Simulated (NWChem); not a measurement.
# the pair NaNH2···CH3F, step by step

Aim: a single-point energy (singlet CH5FNNa, B97-D/6-311+G**), then a single-point energy (singlet NaNH2, B97-D/6-311+G**), then the energy (singlet CH3F, B97-D/6-311+G**), then a single-point energy (singlet NaNH2, B97-D/6-311+G**), then a single-point energy (singlet CH3F, B97-D/6-311+G**) of CH5FNNa and its partners. 

Program for the calculation: NWChem 7.3.0.

## Step 1: The system as given

CH5FNNa: 9 atoms, total charge 0, spin state singlet. The two molecules were placed rigidly side by side, at 1 times their contact distance; the pair isn't optimised.

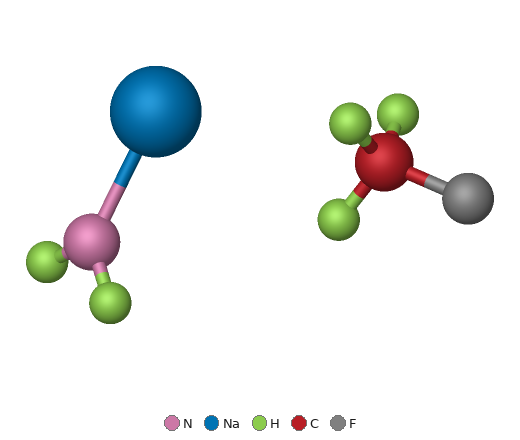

Viewed from a chosen angle; nitrogen pink, sodium blue, hydrogen green, carbon red, fluorine grey.

## Step 2: The energy at B97-D/6-311+G(d,p) (run 1)

The input, mymol.nw:

```
start mymol
title "CH5FNNa energy"
memory stack 880 mb heap 220 mb global 1100 mb
charge 0

geometry noautosym nocenter noautoz
   N    -0.202480    0.067380   -0.061100
   Na    1.621920   -0.184720    0.898000
   H    -1.038380   -0.494120    0.061600
   H    -0.381080    0.611480   -0.898500
   C     3.152250   -3.315370   -1.815600
   F     2.925570   -4.636280   -1.502300
   H     4.115420   -3.228970   -2.323470
   H     3.163980   -2.726890   -0.895340
   H     2.353730   -2.961840   -2.471810
end

basis "ao basis" spherical bse
   * library 6-311+G**
end

dft
   xc becke97-d
   grid fine
   convergence energy 1e-08
   maxiter 100
   mulliken
   print low
end

task dft energy
```

Command:

```console
$ nwchem mymol.nw > mymol.out
```

The log of the run:

```text
[...]
 d= 0,ls=0.0,diis     1   -357.7582711096 -4.64D+02  2.09D-02  1.37D+00     1.7
[...]
 d= 0,ls=0.0,diis    12   -357.9007088088 -9.76D-09  5.00D-07  2.58D-09    16.4
         Total DFT energy =     -357.900708808788
      One electron energy =     -709.272298464759
           Coulomb energy =      283.789887098176
    Exchange-Corr. energy =      -39.054630598149
 Nuclear repulsion energy =      106.640516450043
    Dispersion correction =       -0.004183294099
[...]
      Total Density - Mulliken Population Analysis
     ---------------------------------------------
    Atom       Charge   Shell Charges
 -----------   ------   -------------------------------------------------------
    1 N    7     8.16   1.09  0.90  0.78  0.87  1.71  0.77  1.55  0.02  0.45  0.01
    2 Na  11    10.25   0.70  1.28  1.16  0.84  0.16 -0.01  2.35  3.51  0.17  0.06  0.01  0.00  0.00  0.03
    3 H    1     0.79   0.28  0.42  0.05  0.05
    4 H    1     0.80   0.28  0.42  0.05  0.05
    5 C    6     6.21   1.10  0.89  0.62  0.77  1.50  0.45  0.70  0.05  0.04  0.10
    6 F    9     9.20   1.08  0.92  1.18  1.09  2.36  0.87  1.65 -0.03  0.08  0.00
    7 H    1     0.86   0.28  0.48  0.07  0.02
    8 H    1     0.90   0.28  0.50  0.10  0.02
    9 H    1     0.83   0.28  0.48  0.06  0.02
[...]
```

Wall time 17 s (1 thread of AMD EPYC 9R45 (Zen 5), shared host); peak memory 0.12 GiB.

## Step 3: NaNH2: a single-point energy at B97-D/6-311+G(d,p) (run 2)

The input, h2nna.nw:

```
start h2nna
title "H2NNa"
memory stack 880 mb heap 220 mb global 1100 mb

geometry units au noautosym nocenter noautoz
  N     -0.38263175     0.12732975    -0.11546227
  Na     3.06498460    -0.34907021     1.69697406
  H     -1.96225381    -0.93375147     0.11640713
  H     -0.72013683     1.15552973    -1.69791892
end

basis spherical bse
  * library 6-311+G**
end

dft
  xc becke97-d
  mult 1
  grid fine
  convergence energy 1e-08
  maxiter 100
  mulliken
  print low
end

task dft energy
```

Command:

```console
$ nwchem h2nna.nw > h2nna.out
```

The log of the run:

```text
[...]
 d= 0,ls=0.0,diis     1   -218.0901656112 -2.49D+02  3.06D-02  8.75D-01     0.4
[...]
 d= 0,ls=0.0,diis    11   -218.1864958687 -8.60D-10  7.33D-08  3.05D-11     3.0
         Total DFT energy =     -218.186495868664
      One electron energy =     -367.234234135243
           Coulomb energy =      139.755971243394
    Exchange-Corr. energy =      -22.110462484200
 Nuclear repulsion energy =       31.404441843555
    Dispersion correction =       -0.002212336169
[...]
      Total Density - Mulliken Population Analysis
     ---------------------------------------------
    Atom       Charge   Shell Charges
 -----------   ------   -------------------------------------------------------
    1 N    7     8.16   1.09  0.90  0.78  0.87  1.71  0.77  1.55  0.02  0.46  0.01
    2 Na  11    10.24   0.70  1.28  1.16  0.84  0.15 -0.01  2.35  3.51  0.17  0.05  0.01  0.00 -0.00  0.03
    3 H    1     0.80   0.28  0.42  0.06  0.05
    4 H    1     0.80   0.28  0.42  0.06  0.05
[...]
```

Run time: 3.6 s. Hardware: 1 thread of AMD EPYC 9R45 (Zen 5), shared host; peak memory 0.11 GiB.

## Step 4: CH3F: a single-point energy at B97-D/6-311+G(d,p) (run 3)

The input, job.nw:

```
start job
title "CH3F"
memory stack 880 mb heap 220 mb global 1100 mb

geometry units atomic noautosym nocenter noautoz
C      5.95688918    -6.26514130    -3.43098675
F      5.52852606    -8.76129944    -2.83893556
H      7.77701669    -6.10186896    -4.39072196
H      5.97905566    -5.15307527    -1.69194739
H      4.44790507    -5.59706642    -4.67104393
end

basis spherical bse
* library 6-311+G**
end

dft
xc becke97-d
grid fine
convergence energy 1e-08
iterations 100
mulliken
print low
end

task dft energy
```

Command:

```console
$ nwchem job.nw > job.out
```

The log of the run:

```text
[...]
 d= 0,ls=0.0,diis     1   -139.6695071380 -1.77D+02  1.15D-02  4.87D-01     0.4
[...]
 d= 0,ls=0.0,diis     8   -139.7136851542  3.02D-09  1.23D-06  5.79D-08     2.2
         Total DFT energy =     -139.713685154180
      One electron energy =     -266.645378105456
           Coulomb energy =      106.427001832050
    Exchange-Corr. energy =      -16.945250750496
 Nuclear repulsion energy =       37.451186901730
    Dispersion correction =       -0.001245032008
[...]
      Total Density - Mulliken Population Analysis
     ---------------------------------------------
    Atom       Charge   Shell Charges
 -----------   ------   -------------------------------------------------------
    1 C    6     6.21   1.10  0.89  0.62  0.77  1.50  0.45  0.71  0.04  0.04  0.10
    2 F    9     9.21   1.08  0.92  1.18  1.09  2.36  0.87  1.65 -0.02  0.08  0.00
    3 H    1     0.86   0.28  0.48  0.07  0.02
    4 H    1     0.86   0.28  0.48  0.07  0.02
    5 H    1     0.86   0.28  0.48  0.07  0.02
[...]
```

Run time: 2.7 s. Hardware: 1 thread of AMD EPYC 9R45 (Zen 5), shared host; peak memory 0.11 GiB.

## Step 5: NaNH2 among ghost functions: a single-point energy at B97-D/6-311+G(d,p) (with ghost functions) (run 4)

The input, a.nw:

```
start a
memory total 2200 mb
charge 0

geometry noautosym nocenter noautoz
  N    -0.202480    0.067380   -0.061100
  Na    1.621920   -0.184720    0.898000
  H    -1.038380   -0.494120    0.061600
  H    -0.381080    0.611480   -0.898500
  bqC      3.152250    -3.315370    -1.815600
  bqF      2.925570    -4.636280    -1.502300
  bqH      4.115420    -3.228970    -2.323470
  bqH      3.163980    -2.726890    -0.895340
  bqH      2.353730    -2.961840    -2.471810
end

basis spherical bse
  N library 6-311+G**
  Na library 6-311+G**
  H library 6-311+G**
  bqC library C 6-311+G**
  bqF library F 6-311+G**
  bqH library H 6-311+G**
end

dft
  xc becke97-d
  grid fine
  convergence energy 1e-08
  maxiter 100
  mulliken
  print low
end

task dft energy
```

Command:

```console
$ nwchem a.nw > a.out
```

The log of the run:

```text
[...]
 d= 0,ls=0.0,diis     1   -218.0902007431 -2.49D+02  1.59D-02  8.76D-01     1.4
[...]
 d= 0,ls=0.0,diis    11   -218.1865557293 -8.72D-10  3.92D-08  2.87D-11    13.9
         Total DFT energy =     -218.186555729254
      One electron energy =     -367.233058207683
           Coulomb energy =      139.754596116642
    Exchange-Corr. energy =      -22.110325426194
 Nuclear repulsion energy =       31.404444124551
    Dispersion correction =       -0.002212336571
[...]
      Total Density - Mulliken Population Analysis
     ---------------------------------------------
    Atom       Charge   Shell Charges
 -----------   ------   -------------------------------------------------------
    1 N    7     8.16   1.09  0.90  0.78  0.87  1.71  0.77  1.55  0.02  0.46  0.01
    2 Na  11    10.24   0.70  1.28  1.16  0.84  0.15 -0.01  2.35  3.50  0.17  0.05  0.02  0.00  0.00  0.03
    3 H    1     0.80   0.28  0.42  0.05  0.05
    4 H    1     0.80   0.28  0.42  0.05  0.05
    5 X    0     0.00   0.00 -0.00 -0.00  0.00  0.00 -0.00  0.00 -0.00  0.00  0.00
    6 X    0     0.00   0.00 -0.00  0.00 -0.00 -0.00 -0.00  0.00  0.00 -0.00 -0.00
    7 X    0     0.00   0.00 -0.00  0.00  0.00
    8 X    0     0.00   0.00 -0.00  0.00 -0.00
    9 X    0    -0.00  -0.00  0.00 -0.00 -0.00
[...]
```

Run time: 14 s. Hardware: 1 thread of AMD EPYC 9R45 (Zen 5), shared host; peak memory 0.12 GiB.

## Step 6: CH3F among ghost functions: the energy at B97-D/6-311+G(d,p) (with ghost functions) (run 5)

The input, test.nw:

```
start test
title "CH3F B97-D"
memory 2200 mb

geometry units angstroms noautosym nocenter noautoz
   C     3.152250   -3.315370   -1.815600
   F     2.925570   -4.636280   -1.502300
   H     4.115420   -3.228970   -2.323470
   H     3.163980   -2.726890   -0.895340
   H     2.353730   -2.961840   -2.471810
   bqN     -0.202480     0.067380    -0.061100
   bqNa     1.621920    -0.184720     0.898000
   bqH     -1.038380    -0.494120     0.061600
   bqH     -0.381080     0.611480    -0.898500
end

basis spherical bse
   C library 6-311+G**
   F library 6-311+G**
   H library 6-311+G**
   bqN library N 6-311+G**
   bqNa library Na 6-311+G**
   bqH library H 6-311+G**
end

dft
   xc becke97-d
   grid fine
   convergence energy 1e-08
   iterations 100
   mulliken
   noprint "final vectors analysis"
end

task dft
```

Command:

```console
$ nwchem test.nw > test.out
```

The log of the run:

```text
[...]
          Wavefunction type:  closed shell.
          No. of atoms     :     9
          No. of electrons :    18
[...]
          Charge           :     0
          Spin multiplicity:     1
[...]
          AO basis - number of functions:   126
[...]
              XC Information
              --------------
                   Becke 97-D Method XC Functional
                  Becke 1997-D Exchange Functional  1.000
                Becke 1997-D Correlation Potential  1.000
[...]
 d= 0,ls=0.0,diis     1   -139.6695578365 -1.77D+02  5.70D-03  4.88D-01     1.4
[...]
 d= 0,ls=0.0,diis     8   -139.7137610290  3.03D-09  6.14D-07  5.84D-08    10.1
         Total DFT energy =     -139.713761028958
      One electron energy =     -266.644687939669
           Coulomb energy =      106.426150165727
    Exchange-Corr. energy =      -16.945167863609
 Nuclear repulsion energy =       37.451189639698
    Dispersion correction =       -0.001245031105
[...]
      Total Density - Mulliken Population Analysis
     ---------------------------------------------
    Atom       Charge   Shell Charges
 -----------   ------   -------------------------------------------------------
    1 C    6     6.23   1.10  0.89  0.62  0.77  1.50  0.46  0.71  0.05  0.04  0.10
    2 F    9     9.20   1.08  0.92  1.18  1.09  2.36  0.87  1.65 -0.03  0.08  0.00
    3 H    1     0.86   0.28  0.48  0.07  0.02
    4 H    1     0.85   0.28  0.48  0.07  0.02
    5 H    1     0.86   0.28  0.48  0.07  0.02
    6 X    0     0.00   0.00 -0.00 -0.00  0.00  0.00 -0.00 -0.00  0.00  0.00  0.00
    7 X    0    -0.00   0.00 -0.00  0.00 -0.00  0.00 -0.00  0.00 -0.00 -0.00  0.00 -0.00 -0.00 -0.00  0.00
    8 X    0    -0.00  -0.00  0.00 -0.00  0.00
    9 X    0    -0.00  -0.00  0.00 -0.00  0.00
[...]
```

Run time: 11 s. Hardware: 1 thread of AMD EPYC 9R45 (Zen 5), shared host; peak memory 0.12 GiB.

## Step 7: Outcome

```
                                                                                                                 quantity          value
                                                                                     run 1, B97-D/6-311+G**: total energy  -357.90071 Eh
                                                                                run 1, B97-D/6-311+G**: dispersion energy  -10.98 kJ/mol
                                                                                                      NaNH2: total energy  -218.18650 Eh
                                                                                                 NaNH2: dispersion energy   -5.81 kJ/mol
                                                                                                       CH3F: total energy  -139.71369 Eh
                                                                                                  CH3F: dispersion energy   -3.27 kJ/mol
                                                                                NaNH2 among ghost functions: total energy  -218.18656 Eh
                                                                           NaNH2 among ghost functions: dispersion energy   -5.81 kJ/mol
                                                                                 CH3F among ghost functions: total energy  -139.71376 Eh
                                                                                CH3F among ghost functions: dipole moment         1.90 D
                                                                            CH3F among ghost functions: dispersion energy   -3.27 kJ/mol
              interaction energy of the rigid parts NaNH2 and CH3F (parts in their own basis; closest atoms 3.47 Å apart)      -0.014 eV
interaction energy of the rigid parts NaNH2 and CH3F (parts in the whole basis, counterpoise; closest atoms 3.47 Å apart)      -0.011 eV
```

In words: The interaction energy of the rigid parts NaNH2 and CH3F (parts in their own basis; closest atoms 3.47 Å apart) is −0.01 eV (−0.3 kcal/mol). Without counterpoise this holds the superposition error of the basis. The interaction energy of the rigid parts NaNH2 and CH3F (parts in the whole basis, counterpoise; closest atoms 3.47 Å apart) is −0.01 eV (−0.2 kcal/mol). The basis-set superposition error is 0.4 kJ/mol. Mulliken charges (run 1, B97-D/6-311+G**) run from -1.16 on N1 to +0.75 on Na2; in a basis this large or diffuse they mean little. Mulliken charges (CH3F) run from -0.21 on C1 to +0.14 on H3; in a basis this large or diffuse they mean little.
